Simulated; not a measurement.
# CH5AlF2: geometry relaxation

- system: CH5AlF2
- method: RKS r2SCAN/def2-SVP

The input holds or restrains some coordinates. It belongs to a series of runs on one base structure; here: pulled along the bonds that form and break, towards end A.

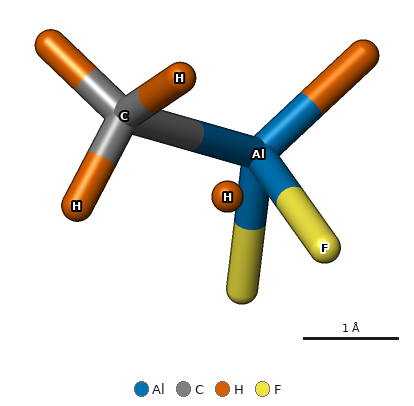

The starting structure (stick view, seen at a tilt). Sticks mark near contacts. Bond lengths as drawn: Al–C 2.32 Å, Al–F 1.69 to 1.99 Å, Al–H 1.56 Å and C–H 1.11 Å.

## The input
```yaml
crystal:
  periodic: [false, false, false]
  atoms:
    - { symbol: Al, position_ang: [0.0, 0.0, 0.0] }
    - { symbol: C, position_ang: [0.0, 0.0, 2.32] }
    - { symbol: H, position_ang: [-0.9996, -0.3092, 2.6905] }
    - { symbol: H, position_ang: [0.7676, -0.7111, 2.6905] }
    - { symbol: H, position_ang: [0.232, 1.0203, 2.6905] }
    - { symbol: H, position_ang: [1.351, 0.0, -0.78] }
    - { symbol: F, position_ang: [-1.4635, 0.0, -0.845] }
    - { symbol: F, position_ang: [-0.2549, -1.8712, 0.6275] }
    - { symbol: H, position_ang: [-0.1755, -1.2885, 1.7562] }
basis:
  gaussian: { orbitals: def2-SVP }
hamiltonian:
  xc: r2scan
relax:
  f_tol: 0.15
  max_steps: 25
  restrain:
    - { distance: [0, 7], at: 2.89, k: 30.0 }
    - { distance: [8, 1], at: 2.31, k: 30.0 }
    - { distance: [0, 1], at: 1.97, k: 30.0 }
    - { distance: [8, 7], at: 0.92, k: 30.0 }
output:
  orbitals: {}
```

Hardware: 2 threads of Intel Xeon (Granite Rapids), 32 GiB of memory available, shared host.

Command:
```bash
dft run input.yaml --threads 2 --pin off --max-ram 3072MiB --backend cpu --events-out ev --progress --plain --runs-dir out
```

## The program's output
```
The last accepted step is kept in [file] (removed where the run ends without a failure and the disk answers)
Engine: dft, x86_64-unknown-linux-gnu
Functional definition: r2SCAN
  parameter k0 = 0.174
  parameter k1 = 0.065
  parameter a1 = 4.9479
  exchange = r2scan_x(k0 = k0, k1 = k1, a1 = a1)
  correlation = r2scan_c
937 factors; their error is unknown
mean field evaluation 1: about -13131.8517 eV, gradient 6.1e1 eV
mean field evaluation 2: about -13119.9883 eV, gradient 9.7e1 eV
mean field evaluation 4: about -13139.3464 eV, gradient 5.0e0 eV
mean field evaluation 8: about -13139.4169 eV, gradient 1.3e-1 eV
mean field evaluation 16: about -13139.3714 eV, gradient 5.9e-5 eV
mean field -13139.37140634 eV, -482.8629929972 hartree, gradient 5.7e-6 eV, S^2 0.000000; 0 other end points of the search recorded, 0 dependent functions left out
the calculation of the forces begins
reference -13139.37141827 eV, -482.8629934355 hartree; 21, 21 occupied and 64, 64 virtual orbitals, 937 factors
relax step   1: F+E_penalty+E_count = -13139.37140634 eV  Δ(F+E_penalty+E_count) = +0.000e0 eV  max|allowed force component| = 3.041e0 eV/Å  E_restraint = 27.80565379 eV  max|allowed force component, restraints' pulls added| = 2.923e1 eV/Å  Δτ_max = 0.0000 Å  (28 SCF iters, accepted)
  distance Al 0 - F 7 = 1.9900 Å
  distance H 8 - C 1 = 1.4174 Å
  distance Al 0 - C 1 = 2.3200 Å
  distance H 8 - F 7 = 1.2727 Å
these checks for a lower state are left out or cut short: starts, cluster_reference, orbital_swaps, neighbouring_geometries, increment
937 factors; their error is unknown
mean field -13139.56248360 eV, -482.8700149571 hartree, gradient 1.7e-5 eV, S^2 0.000000; 0 other end points of the search recorded, 0 dependent functions left out
the calculation of the forces begins
reference -13139.56249521 eV, -482.8700153837 hartree; 21, 21 occupied and 64, 64 virtual orbitals, 937 factors
relax step   2: F+E_penalty+E_count = -13139.56248360 eV  Δ(F+E_penalty+E_count) = -1.911e-1 eV  max|allowed force component| = 3.104e0 eV/Å  E_restraint = 13.73849855 eV  max|allowed force component, restraints' pulls added| = 2.138e1 eV/Å  Δτ_max = 0.1948 Å  (33 SCF iters, accepted)
  distance Al 0 - F 7 = 2.2412 Å
  distance H 8 - C 1 = 1.6855 Å
  distance Al 0 - C 1 = 2.2426 Å
  distance H 8 - F 7 = 1.0954 Å
these checks for a lower state are left out or cut short: starts, cluster_reference, orbital_swaps, neighbouring_geometries, increment
937 factors; their error is unknown
mean field evaluation 32: about -13139.5661 eV, gradient 6.1e-4 eV
mean field -13139.56612687 eV, -482.8701488448 hartree, gradient 2.3e-5 eV, S^2 0.000000; 0 other end points of the search recorded, 0 dependent functions left out
the calculation of the forces begins
reference -13139.56613823 eV, -482.8701492621 hartree; 21, 21 occupied and 64, 64 virtual orbitals, 937 factors
relax step   3: F+E_penalty+E_count = -13139.56612687 eV  Δ(F+E_penalty+E_count) = -3.643e-3 eV  max|allowed force component| = 4.748e0 eV/Å  E_restraint = 4.98823495 eV  max|allowed force component, restraints' pulls added| = 1.124e1 eV/Å  Δτ_max = 0.1947 Å  (34 SCF iters, accepted)
  distance Al 0 - F 7 = 2.4895 Å
  distance H 8 - C 1 = 1.9426 Å
  distance Al 0 - C 1 = 2.1624 Å
  distance H 8 - F 7 = 0.9299 Å
these checks for a lower state are left out or cut short: starts, cluster_reference, orbital_swaps, neighbouring_geometries, increment
937 factors; their error is unknown
mean field -13139.64774668 eV, -482.8731483174 hartree, gradient 2.4e-5 eV, S^2 0.000000; 0 other end points of the search recorded, 0 dependent functions left out
the calculation of the forces begins
reference -13139.64775806 eV, -482.8731487354 hartree; 21, 21 occupied and 64, 64 virtual orbitals, 937 factors
relax step   4: F+E_penalty+E_count = -13139.64774668 eV  Δ(F+E_penalty+E_count) = -8.162e-2 eV  max|allowed force component| = 3.050e0 eV/Å  E_restraint = 0.74383907 eV  max|allowed force component, restraints' pulls added| = 5.423e0 eV/Å  Δτ_max = 0.1948 Å  (27 SCF iters, accepted)
  distance Al 0 - F 7 = 2.7436 Å
  distance H 8 - C 1 = 2.1669 Å
  distance Al 0 - C 1 = 2.0545 Å
  distance H 8 - F 7 = 0.8969 Å
these checks for a lower state are left out or cut short: starts, cluster_reference, orbital_swaps, neighbouring_geometries, increment
937 factors; their error is unknown
mean field -13140.07795252 eV, -482.8889580902 hartree, gradient 1.6e-5 eV, S^2 0.000000; 0 other end points of the search recorded, 0 dependent functions left out
the calculation of the forces begins
reference -13140.07796409 eV, -482.8889585157 hartree; 21, 21 occupied and 64, 64 virtual orbitals, 937 factors
relax step   5: F+E_penalty+E_count = -13140.07795252 eV  Δ(F+E_penalty+E_count) = -4.302e-1 eV  max|allowed force component| = 1.608e0 eV/Å  E_restraint = 0.02038268 eV  max|allowed force component, restraints' pulls added| = 1.608e0 eV/Å  Δτ_max = 0.1945 Å  (28 SCF iters, accepted)
  distance Al 0 - F 7 = 2.8572 Å
  distance H 8 - C 1 = 2.2985 Å
  distance Al 0 - C 1 = 1.9820 Å
  distance H 8 - F 7 = 0.9222 Å
these checks for a lower state are left out or cut short: starts, cluster_reference, orbital_swaps, neighbouring_geometries, increment
937 factors; their error is unknown
mean field -13140.25383637 eV, -482.8954217028 hartree, gradient 2.5e-5 eV, S^2 0.000000; 0 other end points of the search recorded, 0 dependent functions left out
the calculation of the forces begins
reference -13140.25384789 eV, -482.8954221261 hartree; 21, 21 occupied and 64, 64 virtual orbitals, 937 factors
relax step   6: F+E_penalty+E_count = -13140.25383637 eV  Δ(F+E_penalty+E_count) = -1.759e-1 eV  max|allowed force component| = 5.843e-1 eV/Å  E_restraint = 0.00789691 eV  max|allowed force component, restraints' pulls added| = 1.083e0 eV/Å  Δτ_max = 0.1946 Å  (27 SCF iters, accepted)
  distance Al 0 - F 7 = 2.8806 Å
  distance H 8 - C 1 = 2.3269 Å
  distance Al 0 - C 1 = 1.9654 Å
  distance H 8 - F 7 = 0.9314 Å
these checks for a lower state are left out or cut short: starts, cluster_reference, orbital_swaps, neighbouring_geometries, increment
937 factors; their error is unknown
mean field -13140.25092645 eV, -482.8953147650 hartree, gradient 2.0e-5 eV, S^2 0.000000; 0 other end points of the search recorded, 0 dependent functions left out
the calculation of the forces begins
reference -13140.25093801 eV, -482.8953151898 hartree; 21, 21 occupied and 64, 64 virtual orbitals, 937 factors
relax step   7: F+E_penalty+E_count = -13140.25092645 eV  Δ(F+E_penalty+E_count) = +2.910e-3 eV  max|allowed force component| = 7.132e-1 eV/Å  E_restraint = 0.00321882 eV  max|allowed force component, restraints' pulls added| = 4.248e-1 eV/Å  Δτ_max = 0.1992 Å  (27 SCF iters, accepted)
  distance Al 0 - F 7 = 2.8777 Å
  distance H 8 - C 1 = 2.3102 Å
  distance Al 0 - C 1 = 1.9653 Å
  distance H 8 - F 7 = 0.9264 Å
these checks for a lower state are left out or cut short: starts, cluster_reference, orbital_swaps, neighbouring_geometries, increment
937 factors; their error is unknown
mean field evaluation 64: about -13140.3258 eV, gradient 8.9e-2 eV
mean field -13140.28507316 eV, -482.8965696335 hartree, gradient 2.3e-5 eV, S^2 0.000000; 0 other end points of the search recorded, 0 dependent functions left out
the calculation of the forces begins
reference -13140.28508471 eV, -482.8965700579 hartree; 21, 21 occupied and 64, 64 virtual orbitals, 937 factors
relax step   8: F+E_penalty+E_count = -13140.28507316 eV  Δ(F+E_penalty+E_count) = -3.415e-2 eV  max|allowed force component| = 3.368e-1 eV/Å  E_restraint = 0.00340164 eV  max|allowed force component, restraints' pulls added| = 6.964e-2 eV/Å  Δτ_max = 0.0928 Å  (28 SCF iters, accepted)
```

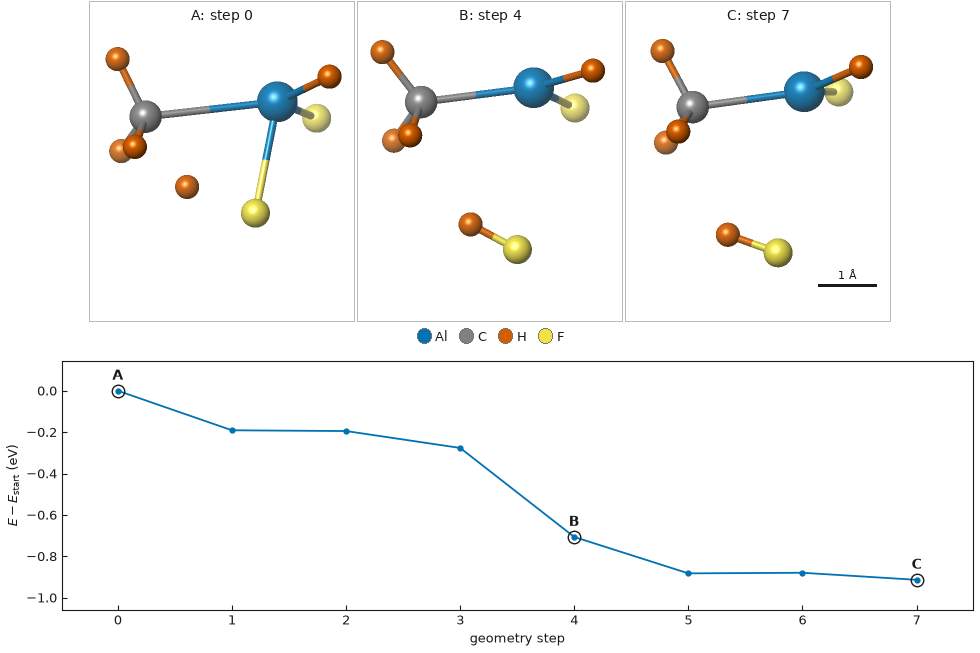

Frames of the restrained relaxation (ball-and-stick view, seen at a tilt) above the curves, on which the letters mark them (the first geometry is step 0 here and step 1 in the log).

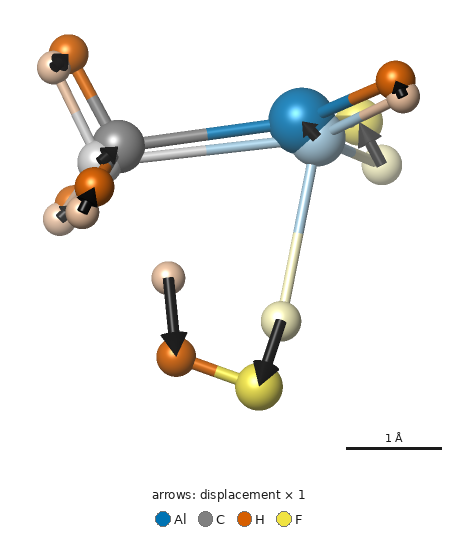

Start (faint) and end (solid) with the displacements as black arrows, at true length (ball-and-stick view, seen at a tilt). The two geometries are laid on each other by the best rigid fit. The energy falls by 0.914 eV in 7 geometry steps. The largest force component goes from 3 to 0.34 eV/Å. The atom that moves furthest after the best rigid fit is H9 (0.84 Å). By element the largest moves are H 0.84 Å, F 0.76 Å, C 0.27 Å, Al 0.24 Å. Among the contacts that change: Al1–F8 1.990 → 2.878 Å, Al1–C2 2.320 → 1.964 Å, F8–H9 1.273 → 0.926 Å, Al1–F7 1.690 → 1.671 Å. New bonds form: F8–H9 (1.27 → 0.93 Å). Bonds break: Al1–F8 (1.99 → 2.88 Å). Among the angles that change: C2–Al1–H6 120.0° → 124.5°, H4–C2–H5 109.4° → 105.0°, Al1–C2–H3 109.5° → 113.8°. (Atoms are counted from 1 in the order of the input.)

```
  distance Al 0 - F 7 = 2.8780 Å
  distance H 8 - C 1 = 2.3132 Å
  distance Al 0 - C 1 = 1.9644 Å
  distance H 8 - F 7 = 0.9263 Å
937 factors; their error is unknown
mean field -13140.28507316 eV, -482.8965696335 hartree, gradient 2.3e-5 eV, S^2 0.000000; 1 other end points of the search recorded, 0 dependent functions left out
the calculation of the forces begins
reference -13140.28508471 eV, -482.8965700579 hartree; 21, 21 occupied and 64, 64 virtual orbitals, 937 factors
Total energy: -13140.28508471 eV, -482.8965700579 hartree
Atom 0 at     0.039894     0.204701     0.146810 Å, force    -0.030705    -0.293598     0.273596 eV/Å
Atom 1 at    -0.009930     0.137983     2.109398 Å, force     0.040011     0.058187    -0.149878 eV/Å
Atom 2 at    -0.980472    -0.193897     2.519028 Å, force     0.008569    -0.003587    -0.008272 eV/Å
Atom 3 at     0.799258    -0.487071     2.528785 Å, force    -0.008230    -0.004554     0.016718 eV/Å
Atom 4 at     0.161189     1.146710     2.526685 Å, force    -0.016615     0.004372     0.013406 eV/Å
Atom 5 at     1.363224     0.198741    -0.714705 Å, force    -0.012231    -0.031273    -0.013637 eV/Å
Atom 6 at    -1.392945     0.515581    -0.653809 Å, force    -0.000540    -0.038739    -0.003094 eV/Å
Atom 7 at    -0.249992    -2.549322     0.930397 Å, force     0.040284     0.249493    -0.336821 eV/Å
Atom 8 at    -0.273127    -2.133126     1.757612 Å, force    -0.020543     0.059699     0.207983 eV/Å
Dipole moment:     0.191560     0.018053     0.573350 e Å
```

## Trajectory as extended XYZ (Å, eV, eV/Å), 8 frames, from step=1 to step=8
```
9
Properties=species:S:1:pos:R:3:forces:R:3 step=1 energy=-13139.37141
Al    0.0000    0.0000    0.0000   -0.8894  -2.5295   1.5500
C     0.0000    0.0000    2.3200   -0.5106  -0.1504  -1.5173
H    -0.9996   -0.3092    2.6905    0.0701   0.4187   0.4629
H     0.7676   -0.7111    2.6905    0.2764   0.3852   0.6123
H     0.2320    1.0203    2.6905    0.0159  -0.4734  -0.0541
H     1.3510    0.0000   -0.7800    0.2142   0.4855  -0.0087
F    -1.4635    0.0000   -0.8450    0.4159   0.7287   0.3519
F    -0.2549   -1.8712    0.6275    0.3590   1.1796   1.6443
H    -0.1755   -1.2885    1.7562    0.0485  -0.0444  -3.0412
9
Properties=species:S:1:pos:R:3:forces:R:3 step=2 energy=-13139.56248
Al    0.0051    0.1201    0.0465   -0.7898  -2.0850   1.2369
C     0.0097    0.0966    2.2889   -0.8243  -3.0111  -1.7485
H    -0.9875   -0.2938    2.6891    0.7072   0.8936  -0.2681
H     0.7595   -0.6886    2.6878   -0.3885   1.2413  -0.3828
H     0.2374    1.0416    2.6991    0.3596   1.3699   0.9097
H     1.3510    0.0073   -0.7773   -0.0292   0.4269   0.0993
F    -1.4510    0.0093   -0.8358    0.7510   0.6344   0.6346
F    -0.2707   -2.0043    0.7056    0.3822   2.0676   2.6228
H    -0.1965   -1.4479    1.6462   -0.1682  -1.5375  -3.1039
9
Properties=species:S:1:pos:R:3:forces:R:3 step=3 energy=-13139.56613
Al    0.0138    0.2508    0.0875   -0.8543  -2.0428   0.5922
C     0.0159    0.1797    2.2488   -1.0355  -4.7478  -1.3906
H    -0.9730   -0.2792    2.6779    1.0624   1.3278  -0.7439
H     0.7481   -0.6662    2.6725   -0.6785   1.8731  -1.0061
H     0.2440    1.0716    2.7174    0.5173   2.2391   1.4699
H     1.3484    0.0117   -0.7750   -0.2288   0.5197   0.2431
F    -1.4370    0.0160   -0.8241    1.1405   0.7433   0.9590
F    -0.2841   -2.1214    0.7815    0.0759   0.0478  -0.6106
H    -0.2189   -1.6228    1.5637    0.0010   0.0398   0.4870
9
Properties=species:S:1:pos:R:3:forces:R:3 step=4 energy=-13139.64775
Al    0.0174    0.3456    0.1423   -0.4643  -2.0852  -0.1782
C     0.0138    0.2369    2.1939   -0.4917  -3.0502   0.1779
H    -0.9448   -0.2333    2.6423    0.6508   1.2244  -0.7704
H     0.7290   -0.6031    2.6234   -0.4275   1.6184  -1.1045
H     0.2537    1.1243    2.7524    0.1020   0.7412   0.5208
H     1.3344    0.0368   -0.7599   -0.3104   0.6201   0.3977
F    -1.3999    0.0484   -0.7873    0.8857   0.7660   0.9271
F    -0.3029   -2.2998    0.7953   -0.0435  -0.8136  -1.8748
H    -0.2437   -1.8154    1.5477    0.0989   0.9788   1.9044
9
Properties=species:S:1:pos:R:3:forces:R:3 step=5 energy=-13140.07795
Al    0.0243    0.2706    0.1711    1.4612  -0.6945   1.0241
C    -0.0020    0.2436    2.1527   -0.0267  -1.3475   0.5291
H    -0.9690   -0.1434    2.5844    0.3531   0.4502  -0.3847
H     0.7564   -0.5204    2.5332   -0.3658   0.6954  -0.4657
H     0.2433    1.1464    2.7315   -0.0191   0.1851  -0.1532
H     1.3162    0.1266   -0.7204    0.1575   0.2321   0.0983
F    -1.3440    0.1749   -0.6870   -1.6077   0.1667  -0.7446
F    -0.3073   -2.4932    0.8152    0.0788   0.2223  -0.4399
H    -0.2607   -1.9647    1.5695   -0.0312   0.0902   0.5367
9
Properties=species:S:1:pos:R:3:forces:R:3 step=6 energy=-13140.25384
Al    0.0375    0.2338    0.1570   -0.2094  -0.3748  -0.1667
C    -0.0045    0.1901    2.1214    0.0168  -0.5843   0.3965
H    -0.9900   -0.1365    2.5358    0.2917   0.1450  -0.2097
H     0.7685   -0.5300    2.5085   -0.3090   0.3509  -0.2199
H     0.2308    1.1340    2.6456   -0.0187   0.0452  -0.1789
H     1.3624    0.2087   -0.7254   -0.1334   0.0455   0.1364
F    -1.4095    0.3579   -0.6973    0.3377   0.0205   0.2914
F    -0.2501   -2.5355    0.8959    0.0539   0.4774  -0.0479
H    -0.2880   -2.0823    1.7087   -0.0296  -0.1254  -0.0011
9
Properties=species:S:1:pos:R:3:forces:R:3 step=7 energy=-13140.25093
Al    0.0536    0.2393    0.1382   -0.1140  -0.7132   0.4966
C    -0.0108    0.0996    2.0975    0.2139   0.4407  -0.0775
H    -0.9942   -0.1683    2.5266    0.0730   0.0280  -0.0916
H     0.7817   -0.5312    2.5502   -0.1134   0.1039  -0.1264
H     0.2075    1.1311    2.4478   -0.0683  -0.1494   0.2017
H     1.3776    0.2863   -0.7113    0.0372   0.0459  -0.0665
F    -1.4027    0.4633   -0.6421   -0.0472   0.0664  -0.1043
F    -0.2425   -2.5081    0.9416    0.0388   0.0814  -0.3333
H    -0.3132   -2.1716    1.8018   -0.0199   0.0963   0.1012
9
Properties=species:S:1:pos:R:3:forces:R:3 step=8 energy=-13140.28507
Al    0.0399    0.2047    0.1468   -0.0307  -0.2936   0.2736
C    -0.0099    0.1380    2.1094    0.0400   0.0582  -0.1499
H    -0.9805   -0.1939    2.5190    0.0086  -0.0036  -0.0083
H     0.7993   -0.4871    2.5288   -0.0082  -0.0046   0.0167
H     0.1612    1.1467    2.5267   -0.0166   0.0044   0.0134
H     1.3632    0.1987   -0.7147   -0.0122  -0.0313  -0.0136
F    -1.3929    0.5156   -0.6538   -0.0005  -0.0387  -0.0031
F    -0.2500   -2.5493    0.9304    0.0403   0.2495  -0.3368
H    -0.2731   -2.1331    1.7576   -0.0205   0.0597   0.2080
```

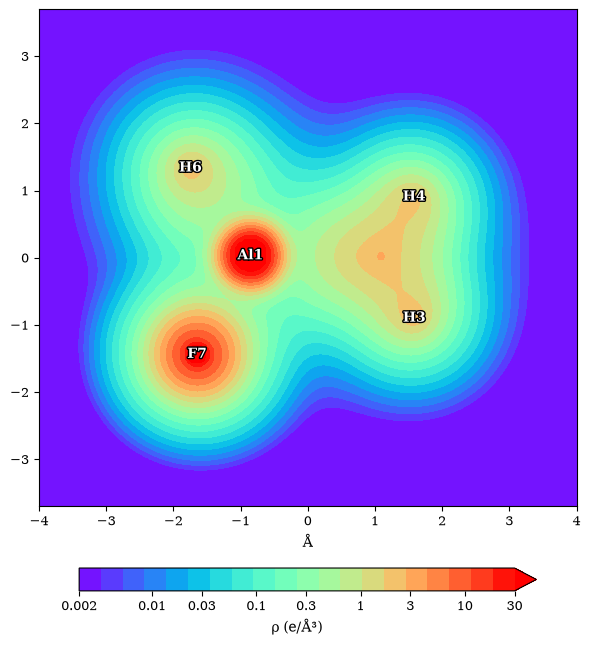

Total electron density on the plane of atoms H6, Al1 and F7. Atoms in the plane: Al, H and F. Al–F (1.67 Å): ρ is about 0.78 e/Å³ halfway. Al–H (1.58 Å): ρ is about 0.55 e/Å³ halfway.

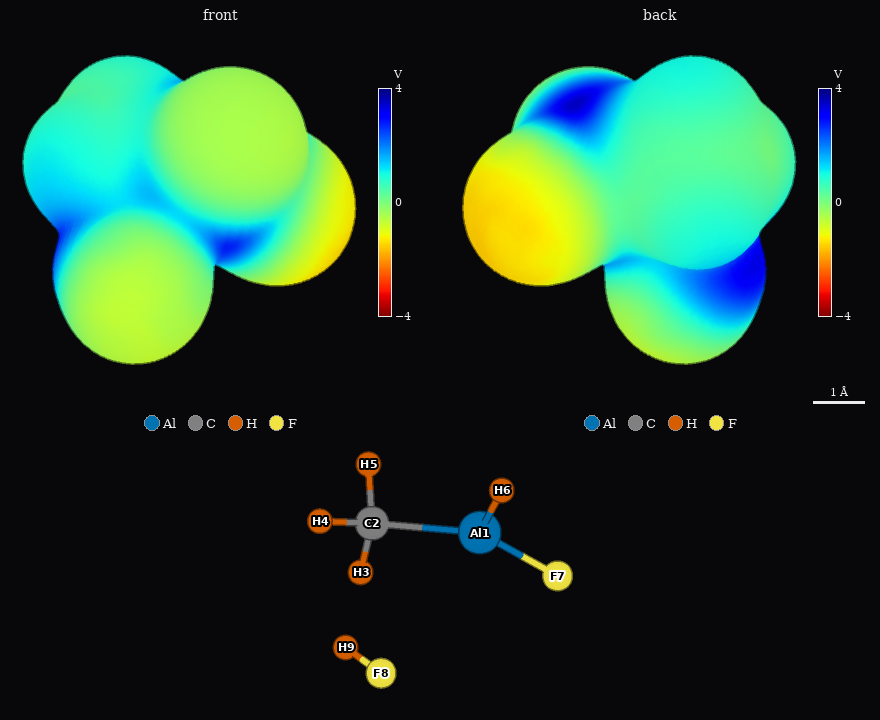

The electrostatic potential painted on the density surface at 0.002 e/bohr³, seen at a tilt and from behind; the colour scale runs from red (negative) to blue (positive). The bare structure is drawn below in the same view.

## Key numbers

| quantity | value |
| --- | --- |
| outcome | converged under the restraints of the input |
| total energy | −13140.2851 eV |
| mean-field energy | −13140.2851 eV |
| largest force (length of the vector) at the end, held atoms and coordinates included | 0.421 eV/Å |
| wall time | 10 s (CPU time 19 s) |
| peak memory | 0.16 GiB |
